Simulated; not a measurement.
# GeHNO (SMILES [NH]=[Ge]=[O]): what the fields show

Input

```
crystal:
  periodic: [false, false, false]
  atoms:
    - {symbol: Ge, position_ang: [1.399562, 3.046078, 0.017294]}
    - {symbol: "N", position_ang: [0.286427, 1.973681, -0.640400]}
    - {symbol: O, position_ang: [2.575990, 3.768151, 0.861716]}
    - {symbol: H, position_ang: [-0.313728, 2.393167, -1.357228]}
basis:
  gaussian:
    orbitals: def2-TZVPD
hamiltonian:
  xc: pbe0
output:
  forces: true
  orbitals: {seedname: orbitals}
```

Run with:

```sh
dft run input.yaml --threads 1 --pin off --max-ram 2610MiB --events-out events.jsonl --progress --plain --runs-dir runs
```

Geometry: PBE0-D3(BJ)/def2-SVP.

Method: isolated molecule in a Gaussian basis; Kohn-Sham density functional theory, functional PBE0.

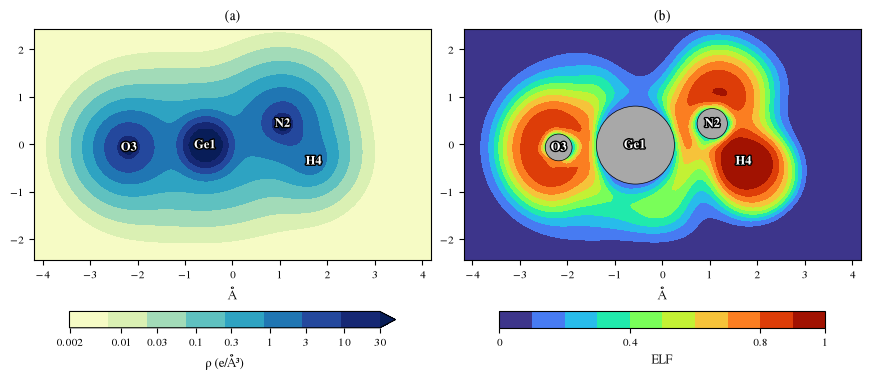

Figure 1. (a) electron density; (b) ELF on the molecular plane. Grey discs cover the atomic cores in the ELF map.

Question: What do the fields say about this system?

Answer: The section cuts through Ge, N, O and H sites. Ge–O (1.62 Å): the density is about 1.4 e/Å³ at the midpoint; the ELF peaks at about 0.75 in the valence shell of O, 0.6 Å from its nucleus, and is about 0.30 at the midpoint. Ge–N (1.68 Å): ρ at the midpoint is about 1.3 e/Å³; the ELF peaks at about 0.75 in the valence shell of N, 0.6 Å from its nucleus, and is about 0.40 at the midpoint. N–H (1.02 Å): the density is about 2.8 e/Å³ at the midpoint; the ELF climbs to about 1 towards the hydrogen, as it does in any bond to H (an ordinary covalent bond to hydrogen). The ELF also peaks beside O3 and N2, away from the bonds: lone-pair regions.

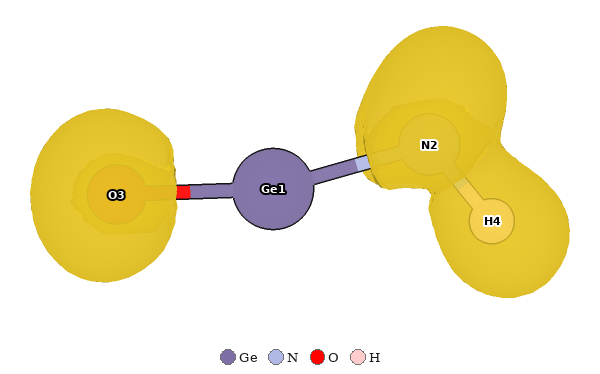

Figure 2. Isosurface of the ELF at 0.75 (yellow), seen across its widest extent. Core shells and regions of very low density are left out.

Question: Describe the localisation domains.

Answer: At this value the surface marks out one region wrapped around O (its valence shell) and one joined region spread over several atoms (H, N), in which their bonds and any lone pairs are merged.

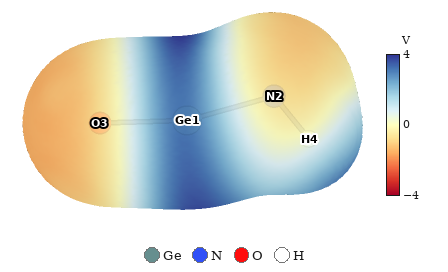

Figure 3. The molecular electrostatic potential painted on the density surface at 0.004 e/bohr³, seen across its widest extent; red is negative and blue positive.

Question: Where is the surface potential most negative and most positive?

Answer: The most negative region (about −1.6 V) lies over O3, the most positive (about +3.9 V) over Ge1. O3 is a likely acceptor of a hydrogen bond.

Question: How polar is the molecule by this calculation?

Answer: Its dipole moment is 2.42 D.

The run behind this (4 atoms in its input) took 5.1 s on one thread of AMD EPYC 7R43 (Zen 3). The host was shared, and the program was a development build.
